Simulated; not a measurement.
**Molecular dynamics, with input and output: BSiNH$_{7}$F (part 1 of 3)**

- system: BSiNH$_{7}$F
- method: RKS B3LYP/6-31G*

It belongs to a series of runs on one base structure; here: dynamics from the highest image of the converged band. Figures and captions count atoms from 1; the log counts them from 0 in places.

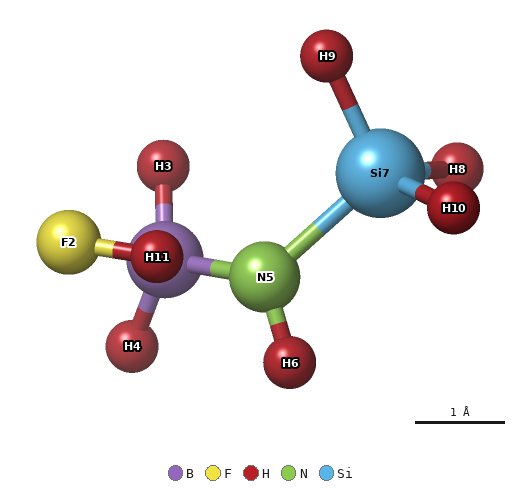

**Figure 1.** The starting structure (ball-and-stick view, seen at a tilt; atoms are numbered from 1 in the order of the input). Bond lengths as drawn: B–H 1.19 Å, B–N 1.53 Å, F–H 1.08 Å, H–N 1.02 Å, H–Si 1.48 to 1.49 Å and N–Si 1.77 Å.

Input
```yaml
crystal:
  periodic: [false, false, false]
  atoms:
    - { symbol: B, position_ang: [0.190632, -0.503116, -0.020893] }
    - { symbol: F, position_ang: [-0.629821, 0.666546, 1.00321] }
    - { symbol: H, position_ang: [1.319734, -0.115318, -0.067891] }
    - { symbol: H, position_ang: [-0.472563, -0.570596, -1.010727] }
    - { symbol: "N", position_ang: [-0.103797, -1.555191, 1.054309] }
    - { symbol: H, position_ang: [-0.870476, -2.181106, 0.815549] }
    - { symbol: Si, position_ang: [1.193382, -2.306006, 2.000808] }
    - { symbol: H, position_ang: [2.07295, -3.166942, 1.167539] }
    - { symbol: H, position_ang: [1.993645, -1.220163, 2.612533] }
    - { symbol: H, position_ang: [0.570429, -3.145369, 3.058033] }
    - { symbol: H, position_ang: [-0.630817, -0.293639, 1.495132] }
basis:
  gaussian: { orbitals: "6-31G*" }
hamiltonian:
  xc: b3lyp
md:
  timestep: 0.5
  n_steps: 200
  ensemble: nve
  temperature: 100.0
  initial_velocities: maxwell_boltzmann
  seed: 11669
```

Run on 1 thread of AMD EPYC (Zen 3), 32 GiB of memory available, shared host.

Launch command:
```bash
dft run input.yaml --threads 1 --pin off --max-ram 2048MiB --backend cpu --events-out ev --progress --plain --runs-dir out
```

Log
```
Engine: dft, x86_64-unknown-linux-gnu
Functional definition: B3LYP
  parameter a0 = 0.2
  parameter ax = 0.72
  parameter ac = 0.81
  exchange = (1 - a0 - ax)*slater_x + ax*b88_x + a0*exact_x
  correlation = (1 - ac)*vwn_rpa_c + ac*lyp_c
874 factors; integrals over basis functions are off by at most 4.7e-4 eV
mean field evaluation 1: about -12870.7372 eV, gradient 5.0e1 eV
mean field evaluation 2: about -12865.2214 eV, gradient 7.0e1 eV
mean field evaluation 4: about -12875.4817 eV, gradient 4.3e0 eV
mean field evaluation 8: about -12875.5258 eV, gradient 2.8e-2 eV
mean field -12875.52584738 eV, -473.1668475463 hartree, gradient 4.1e-5 eV, S^2 0.000000; 0 other end points of the search recorded, 0 dependent functions left out
the calculation of the forces begins
reference -12875.52608388 eV, -473.1668562374 hartree; 21, 21 occupied and 57, 57 virtual orbitals, 874 factors
md step     0: t =     0.00 fs  T =   100.0 K  F+E_penalty+E_count = -12875.52584738 eV  E_kin = 0.116334 eV  conserved = -12875.40951338 eV  (23 SCF iters)
these checks for a lower state are left out or cut short: starts, cluster_reference, orbital_swaps, neighbouring_geometries, increment
874 factors; integrals over basis functions are off by at most 4.7e-4 eV
mean field evaluation 16: about -12875.5226 eV, gradient 5.4e-1 eV
mean field -12875.52372087 eV, -473.1667693986 hartree, gradient 2.0e-5 eV, S^2 0.000000; 0 other end points of the search recorded, 0 dependent functions left out
the calculation of the forces begins
reference -12875.52395739 eV, -473.1667780905 hartree; 21, 21 occupied and 57, 57 virtual orbitals, 874 factors
md step     1: t =     0.50 fs  T =    98.2 K  F+E_penalty+E_count = -12875.52372087 eV  E_kin = 0.114238 eV  conserved = -12875.40948273 eV  (22 SCF iters)
[... from here on the SCF iterations and repeated set-up lines of each step are left out, up to the last step ...]
md step     2: t =     1.00 fs  T =    93.1 K  F+E_penalty+E_count = -12875.51771286 eV  E_kin = 0.108307 eV  conserved = -12875.40940571 eV  (23 SCF iters)
md step     3: t =     1.50 fs  T =    85.7 K  F+E_penalty+E_count = -12875.50902198 eV  E_kin = 0.099719 eV  conserved = -12875.40930278 eV  (22 SCF iters)
md step     4: t =     2.00 fs  T =    77.4 K  F+E_penalty+E_count = -12875.49925650 eV  E_kin = 0.090056 eV  conserved = -12875.40920071 eV  (22 SCF iters)
md step     5: t =     2.50 fs  T =    69.5 K  F+E_penalty+E_count = -12875.49002283 eV  E_kin = 0.080901 eV  conserved = -12875.40912194 eV  (22 SCF iters)
md step     6: t =     3.00 fs  T =    63.2 K  F+E_penalty+E_count = -12875.48257303 eV  E_kin = 0.073495 eV  conserved = -12875.40907755 eV  (23 SCF iters)
md step     7: t =     3.50 fs  T =    58.9 K  F+E_penalty+E_count = -12875.47762582 eV  E_kin = 0.068560 eV  conserved = -12875.40906556 eV  (22 SCF iters)
md step     8: t =     4.00 fs  T =    57.0 K  F+E_penalty+E_count = -12875.47539040 eV  E_kin = 0.066315 eV  conserved = -12875.40907509 eV  (22 SCF iters)
md step     9: t =     4.50 fs  T =    57.3 K  F+E_penalty+E_count = -12875.47572873 eV  E_kin = 0.066635 eV  conserved = -12875.40909353 eV  (24 SCF iters)
md step    10: t =     5.00 fs  T =    59.5 K  F+E_penalty+E_count = -12875.47834913 eV  E_kin = 0.069237 eV  conserved = -12875.40911208 eV  (24 SCF iters)
md step    11: t =     5.50 fs  T =    63.5 K  F+E_penalty+E_count = -12875.48294596 eV  E_kin = 0.073819 eV  conserved = -12875.40912714 eV  (25 SCF iters)
md step    12: t =     6.00 fs  T =    68.9 K  F+E_penalty+E_count = -12875.48925904 eV  E_kin = 0.080120 eV  conserved = -12875.40913902 eV  (26 SCF iters)
md step    13: t =     6.50 fs  T =    75.6 K  F+E_penalty+E_count = -12875.49707450 eV  E_kin = 0.087926 eV  conserved = -12875.40914896 eV  (26 SCF iters)
md step    14: t =     7.00 fs  T =    83.4 K  F+E_penalty+E_count = -12875.50621205 eV  E_kin = 0.097056 eV  conserved = -12875.40915559 eV  (25 SCF iters)
md step    15: t =     7.50 fs  T =    92.3 K  F+E_penalty+E_count = -12875.51654202 eV  E_kin = 0.107387 eV  conserved = -12875.40915542 eV  (26 SCF iters)
md step    16: t =     8.00 fs  T =   102.2 K  F+E_penalty+E_count = -12875.52804728 eV  E_kin = 0.118905 eV  conserved = -12875.40914195 eV  (26 SCF iters)
md step    17: t =     8.50 fs  T =   113.3 K  F+E_penalty+E_count = -12875.54092955 eV  E_kin = 0.131822 eV  conserved = -12875.40910801 eV  (26 SCF iters)
md step    18: t =     9.00 fs  T =   126.1 K  F+E_penalty+E_count = -12875.55572684 eV  E_kin = 0.146678 eV  conserved = -12875.40904931 eV  (26 SCF iters)
md step    19: t =     9.50 fs  T =   141.3 K  F+E_penalty+E_count = -12875.57338514 eV  E_kin = 0.164416 eV  conserved = -12875.40896961 eV  (25 SCF iters)
md step    20: t =    10.00 fs  T =   160.2 K  F+E_penalty+E_count = -12875.59520917 eV  E_kin = 0.186324 eV  conserved = -12875.40888538 eV  (26 SCF iters)
md step    21: t =    10.50 fs  T =   183.8 K  F+E_penalty+E_count = -12875.62262125 eV  E_kin = 0.213794 eV  conserved = -12875.40882767 eV  (26 SCF iters)
md step    22: t =    11.00 fs  T =   213.1 K  F+E_penalty+E_count = -12875.65670031 eV  E_kin = 0.247860 eV  conserved = -12875.40884011 eV  (25 SCF iters)
md step    23: t =    11.50 fs  T =   248.1 K  F+E_penalty+E_count = -12875.69754857 eV  E_kin = 0.288581 eV  conserved = -12875.40896798 eV  (25 SCF iters)
md step    24: t =    12.00 fs  T =   287.5 K  F+E_penalty+E_count = -12875.74364722 eV  E_kin = 0.334406 eV  conserved = -12875.40924147 eV  (25 SCF iters)
md step    25: t =    12.50 fs  T =   328.2 K  F+E_penalty+E_count = -12875.79146832 eV  E_kin = 0.381819 eV  conserved = -12875.40964910 eV  (25 SCF iters)
md step    26: t =    13.00 fs  T =   365.9 K  F+E_penalty+E_count = -12875.83573316 eV  E_kin = 0.425629 eV  conserved = -12875.41010367 eV  (25 SCF iters)
md step    27: t =    13.50 fs  T =   395.7 K  F+E_penalty+E_count = -12875.87077105 eV  E_kin = 0.460346 eV  conserved = -12875.41042543 eV  (25 SCF iters)
md step    28: t =    14.00 fs  T =   415.0 K  F+E_penalty+E_count = -12875.89314687 eV  E_kin = 0.482757 eV  conserved = -12875.41039030 eV  (25 SCF iters)
md step    29: t =    14.50 fs  T =   425.4 K  F+E_penalty+E_count = -12875.90475726 eV  E_kin = 0.494873 eV  conserved = -12875.40988467 eV  (25 SCF iters)
md step    30: t =    15.00 fs  T =   434.1 K  F+E_penalty+E_count = -12875.91408536 eV  E_kin = 0.504967 eV  conserved = -12875.40911807 eV  (25 SCF iters)
md step    31: t =    15.50 fs  T =   450.6 K  F+E_penalty+E_count = -12875.93284789 eV  E_kin = 0.524238 eV  conserved = -12875.40860993 eV  (25 SCF iters)
md step    32: t =    16.00 fs  T =   481.2 K  F+E_penalty+E_count = -12875.96854304 eV  E_kin = 0.559758 eV  conserved = -12875.40878542 eV  (25 SCF iters)
md step    33: t =    16.50 fs  T =   523.5 K  F+E_penalty+E_count = -12876.01858697 eV  E_kin = 0.609040 eV  conserved = -12875.40954676 eV  (25 SCF iters)
md step    34: t =    17.00 fs  T =   568.6 K  F+E_penalty+E_count = -12876.07179053 eV  E_kin = 0.661424 eV  conserved = -12875.41036634 eV  (25 SCF iters)
md step    35: t =    17.50 fs  T =   606.1 K  F+E_penalty+E_count = -12876.11589281 eV  E_kin = 0.705112 eV  conserved = -12875.41078098 eV  (25 SCF iters)
md step    36: t =    18.00 fs  T =   630.7 K  F+E_penalty+E_count = -12876.14441274 eV  E_kin = 0.733723 eV  conserved = -12875.41068953 eV  (25 SCF iters)
md step    37: t =    18.50 fs  T =   643.1 K  F+E_penalty+E_count = -12876.15845522 eV  E_kin = 0.748189 eV  conserved = -12875.41026628 eV  (25 SCF iters)
md step    38: t =    19.00 fs  T =   648.7 K  F+E_penalty+E_count = -12876.16437210 eV  E_kin = 0.754624 eV  conserved = -12875.40974762 eV  (24 SCF iters)
md step    39: t =    19.50 fs  T =   654.1 K  F+E_penalty+E_count = -12876.17024329 eV  E_kin = 0.760933 eV  conserved = -12875.40930980 eV  (24 SCF iters)
md step    40: t =    20.00 fs  T =   665.4 K  F+E_penalty+E_count = -12876.18309564 eV  E_kin = 0.774047 eV  conserved = -12875.40904871 eV  (25 SCF iters)
md step    41: t =    20.50 fs  T =   686.2 K  F+E_penalty+E_count = -12876.20728153 eV  E_kin = 0.798274 eV  conserved = -12875.40900738 eV  (25 SCF iters)
md step    42: t =    21.00 fs  T =   717.3 K  F+E_penalty+E_count = -12876.24369930 eV  E_kin = 0.834495 eV  conserved = -12875.40920397 eV  (25 SCF iters)
md step    43: t =    21.50 fs  T =   756.3 K  F+E_penalty+E_count = -12876.28947839 eV  E_kin = 0.879838 eV  conserved = -12875.40964052 eV  (25 SCF iters)
md step    44: t =    22.00 fs  T =   797.4 K  F+E_penalty+E_count = -12876.33799549 eV  E_kin = 0.927701 eV  conserved = -12875.41029436 eV  (25 SCF iters)
md step    45: t =    22.50 fs  T =   832.3 K  F+E_penalty+E_count = -12876.37938344 eV  E_kin = 0.968299 eV  conserved = -12875.41108475 eV  (25 SCF iters)
md step    46: t =    23.00 fs  T =   851.2 K  F+E_penalty+E_count = -12876.40201600 eV  E_kin = 0.990190 eV  conserved = -12875.41182556 eV  (25 SCF iters)
md step    47: t =    23.50 fs  T =   845.3 K  F+E_penalty+E_count = -12876.39561590 eV  E_kin = 0.983416 eV  conserved = -12875.41219986 eV  (24 SCF iters)
md step    48: t =    24.00 fs  T =   811.7 K  F+E_penalty+E_count = -12876.35617906 eV  E_kin = 0.944330 eV  conserved = -12875.41184899 eV  (24 SCF iters)
md step    49: t =    24.50 fs  T =   756.8 K  F+E_penalty+E_count = -12876.29108344 eV  E_kin = 0.880414 eV  conserved = -12875.41066953 eV  (24 SCF iters)
md step    50: t =    25.00 fs  T =   696.9 K  F+E_penalty+E_count = -12876.21989888 eV  E_kin = 0.810736 eV  conserved = -12875.40916325 eV  (25 SCF iters)
md step    51: t =    25.50 fs  T =   651.6 K  F+E_penalty+E_count = -12876.16630253 eV  E_kin = 0.758004 eV  conserved = -12875.40829879 eV  (24 SCF iters)
md step    52: t =    26.00 fs  T =   631.9 K  F+E_penalty+E_count = -12876.14380223 eV  E_kin = 0.735136 eV  conserved = -12875.40866641 eV  (24 SCF iters)
md step    53: t =    26.50 fs  T =   633.9 K  F+E_penalty+E_count = -12876.14729511 eV  E_kin = 0.737450 eV  conserved = -12875.40984511 eV  (24 SCF iters)
md step    54: t =    27.00 fs  T =   643.1 K  F+E_penalty+E_count = -12876.15905837 eV  E_kin = 0.748181 eV  conserved = -12875.41087749 eV  (24 SCF iters)
md step    55: t =    27.50 fs  T =   646.0 K  F+E_penalty+E_count = -12876.16272968 eV  E_kin = 0.751559 eV  conserved = -12875.41117108 eV  (24 SCF iters)
md step    56: t =    28.00 fs  T =   637.7 K  F+E_penalty+E_count = -12876.15261197 eV  E_kin = 0.741847 eV  conserved = -12875.41076478 eV  (25 SCF iters)
md step    57: t =    28.50 fs  T =   622.2 K  F+E_penalty+E_count = -12876.13381922 eV  E_kin = 0.723800 eV  conserved = -12875.41001920 eV  (25 SCF iters)
md step    58: t =    29.00 fs  T =   608.5 K  F+E_penalty+E_count = -12876.11720283 eV  E_kin = 0.707919 eV  conserved = -12875.40928424 eV  (25 SCF iters)
md step    59: t =    29.50 fs  T =   606.2 K  F+E_penalty+E_count = -12876.11395734 eV  E_kin = 0.705182 eV  conserved = -12875.40877514 eV  (24 SCF iters)
md step    60: t =    30.00 fs  T =   621.9 K  F+E_penalty+E_count = -12876.13206205 eV  E_kin = 0.723480 eV  conserved = -12875.40858167 eV  (25 SCF iters)
md step    61: t =    30.50 fs  T =   658.4 K  F+E_penalty+E_count = -12876.17464092 eV  E_kin = 0.765928 eV  conserved = -12875.40871270 eV  (25 SCF iters)
md step    62: t =    31.00 fs  T =   713.9 K  F+E_penalty+E_count = -12876.23965177 eV  E_kin = 0.830518 eV  conserved = -12875.40913365 eV  (25 SCF iters)
md step    63: t =    31.50 fs  T =   782.7 K  F+E_penalty+E_count = -12876.32035050 eV  E_kin = 0.910563 eV  conserved = -12875.40978733 eV  (25 SCF iters)
md step    64: t =    32.00 fs  T =   855.8 K  F+E_penalty+E_count = -12876.40621449 eV  E_kin = 0.995623 eV  conserved = -12875.41059170 eV  (25 SCF iters)
md step    65: t =    32.50 fs  T =   922.3 K  F+E_penalty+E_count = -12876.48434673 eV  E_kin = 1.072934 eV  conserved = -12875.41141276 eV  (25 SCF iters)
md step    66: t =    33.00 fs  T =   971.1 K  F+E_penalty+E_count = -12876.54173746 eV  E_kin = 1.129711 eV  conserved = -12875.41202688 eV  (25 SCF iters)
md step    67: t =    33.50 fs  T =   994.3 K  F+E_penalty+E_count = -12876.56882163 eV  E_kin = 1.156682 eV  conserved = -12875.41213976 eV  (25 SCF iters)
md step    68: t =    34.00 fs  T =   990.5 K  F+E_penalty+E_count = -12876.56387956 eV  E_kin = 1.152334 eV  conserved = -12875.41154540 eV  (24 SCF iters)
md step    69: t =    34.50 fs  T =   967.4 K  F+E_penalty+E_count = -12876.53578714 eV  E_kin = 1.125375 eV  conserved = -12875.41041252 eV  (24 SCF iters)
md step    70: t =    35.00 fs  T =   938.5 K  F+E_penalty+E_count = -12876.50114549 eV  E_kin = 1.091759 eV  conserved = -12875.40938624 eV  (24 SCF iters)
md step    71: t =    35.50 fs  T =   916.0 K  F+E_penalty+E_count = -12876.47479057 eV  E_kin = 1.065639 eV  conserved = -12875.40915138 eV  (24 SCF iters)
md step    72: t =    36.00 fs  T =   902.8 K  F+E_penalty+E_count = -12876.46005883 eV  E_kin = 1.050292 eV  conserved = -12875.40976715 eV  (24 SCF iters)
md step    73: t =    36.50 fs  T =   891.6 K  F+E_penalty+E_count = -12876.44788202 eV  E_kin = 1.037261 eV  conserved = -12875.41062151 eV  (25 SCF iters)
md step    74: t =    37.00 fs  T =   871.9 K  F+E_penalty+E_count = -12876.42538403 eV  E_kin = 1.014320 eV  conserved = -12875.41106387 eV  (24 SCF iters)
md step    75: t =    37.50 fs  T =   837.7 K  F+E_penalty+E_count = -12876.38542265 eV  E_kin = 0.974531 eV  conserved = -12875.41089199 eV  (24 SCF iters)
md step    76: t =    38.00 fs  T =   790.6 K  F+E_penalty+E_count = -12876.33000142 eV  E_kin = 0.919704 eV  conserved = -12875.41029761 eV  (24 SCF iters)
md step    77: t =    38.50 fs  T =   737.7 K  F+E_penalty+E_count = -12876.26779042 eV  E_kin = 0.858204 eV  conserved = -12875.40958636 eV  (24 SCF iters)
md step    78: t =    39.00 fs  T =   688.2 K  F+E_penalty+E_count = -12876.20960233 eV  E_kin = 0.800609 eV  conserved = -12875.40899324 eV  (25 SCF iters)
md step    79: t =    39.50 fs  T =   649.9 K  F+E_penalty+E_count = -12876.16466608 eV  E_kin = 0.756022 eV  conserved = -12875.40864398 eV  (23 SCF iters)
md step    80: t =    40.00 fs  T =   627.4 K  F+E_penalty+E_count = -12876.13850171 eV  E_kin = 0.729920 eV  conserved = -12875.40858212 eV  (25 SCF iters)
md step    81: t =    40.50 fs  T =   621.7 K  F+E_penalty+E_count = -12876.13209758 eV  E_kin = 0.723290 eV  conserved = -12875.40880757 eV  (24 SCF iters)
md step    82: t =    41.00 fs  T =   629.7 K  F+E_penalty+E_count = -12876.14186627 eV  E_kin = 0.732570 eV  conserved = -12875.40929608 eV  (24 SCF iters)
md step    83: t =    41.50 fs  T =   644.8 K  F+E_penalty+E_count = -12876.16010498 eV  E_kin = 0.750117 eV  conserved = -12875.40998785 eV  (24 SCF iters)
md step    84: t =    42.00 fs  T =   657.9 K  F+E_penalty+E_count = -12876.17612917 eV  E_kin = 0.765384 eV  conserved = -12875.41074506 eV  (24 SCF iters)
md step    85: t =    42.50 fs  T =   659.6 K  F+E_penalty+E_count = -12876.17866613 eV  E_kin = 0.767358 eV  conserved = -12875.41130784 eV  (24 SCF iters)
md step    86: t =    43.00 fs  T =   643.6 K  F+E_penalty+E_count = -12876.16001310 eV  E_kin = 0.748684 eV  conserved = -12875.41132945 eV  (25 SCF iters)
md step    87: t =    43.50 fs  T =   610.8 K  F+E_penalty+E_count = -12876.12114152 eV  E_kin = 0.710540 eV  conserved = -12875.41060162 eV  (24 SCF iters)
md step    88: t =    44.00 fs  T =   571.5 K  F+E_penalty+E_count = -12876.07423681 eV  E_kin = 0.664830 eV  conserved = -12875.40940689 eV  (25 SCF iters)
md step    89: t =    44.50 fs  T =   540.9 K  F+E_penalty+E_count = -12876.03783344 eV  E_kin = 0.629269 eV  conserved = -12875.40856404 eV  (25 SCF iters)
md step    90: t =    45.00 fs  T =   529.4 K  F+E_penalty+E_count = -12876.02462151 eV  E_kin = 0.615846 eV  conserved = -12875.40877555 eV  (25 SCF iters)
md step    91: t =    45.50 fs  T =   534.3 K  F+E_penalty+E_count = -12876.03145321 eV  E_kin = 0.621588 eV  conserved = -12875.40986524 eV  (24 SCF iters)
md step    92: t =    46.00 fs  T =   542.4 K  F+E_penalty+E_count = -12876.04192339 eV  E_kin = 0.630969 eV  conserved = -12875.41095484 eV  (24 SCF iters)
md step    93: t =    46.50 fs  T =   539.6 K  F+E_penalty+E_count = -12876.03909513 eV  E_kin = 0.627761 eV  conserved = -12875.41133375 eV  (25 SCF iters)
md step    94: t =    47.00 fs  T =   520.4 K  F+E_penalty+E_count = -12876.01629225 eV  E_kin = 0.605369 eV  conserved = -12875.41092323 eV  (24 SCF iters)
md step    95: t =    47.50 fs  T =   488.9 K  F+E_penalty+E_count = -12875.97889042 eV  E_kin = 0.568814 eV  conserved = -12875.41007644 eV  (24 SCF iters)
md step    96: t =    48.00 fs  T =   455.7 K  F+E_penalty+E_count = -12875.93938834 eV  E_kin = 0.530178 eV  conserved = -12875.40921083 eV  (25 SCF iters)
md step    97: t =    48.50 fs  T =   431.9 K  F+E_penalty+E_count = -12875.91105029 eV  E_kin = 0.502444 eV  conserved = -12875.40860658 eV  (25 SCF iters)
md step    98: t =    49.00 fs  T =   425.5 K  F+E_penalty+E_count = -12875.90338008 eV  E_kin = 0.495007 eV  conserved = -12875.40837322 eV  (25 SCF iters)
md step    99: t =    49.50 fs  T =   439.8 K  F+E_penalty+E_count = -12875.92017703 eV  E_kin = 0.511680 eV  conserved = -12875.40849685 eV  (24 SCF iters)
md step   100: t =    50.00 fs  T =   473.3 K  F+E_penalty+E_count = -12875.95957117 eV  E_kin = 0.550663 eV  conserved = -12875.40890848 eV  (26 SCF iters)
md step   101: t =    50.50 fs  T =   520.5 K  F+E_penalty+E_count = -12876.01505283 eV  E_kin = 0.605525 eV  conserved = -12875.40952752 eV  (25 SCF iters)
md step   102: t =    51.00 fs  T =   573.0 K  F+E_penalty+E_count = -12876.07682073 eV  E_kin = 0.666559 eV  conserved = -12875.41026212 eV  (25 SCF iters)
md step   103: t =    51.50 fs  T =   621.0 K  F+E_penalty+E_count = -12876.13343005 eV  E_kin = 0.722466 eV  conserved = -12875.41096431 eV  (25 SCF iters)
md step   104: t =    52.00 fs  T =   655.8 K  F+E_penalty+E_count = -12876.17430929 eV  E_kin = 0.762916 eV  conserved = -12875.41139318 eV  (25 SCF iters)
md step   105: t =    52.50 fs  T =   672.4 K  F+E_penalty+E_count = -12876.19354223 eV  E_kin = 0.782271 eV  conserved = -12875.41127099 eV  (25 SCF iters)
```

Cost: the B3LYP/6-31G* dynamics run behind this (11 atoms in its input) took 7.8 min of wall time on one thread of AMD EPYC 7R43 (Zen 3). The machine was shared, and the program was a development build.
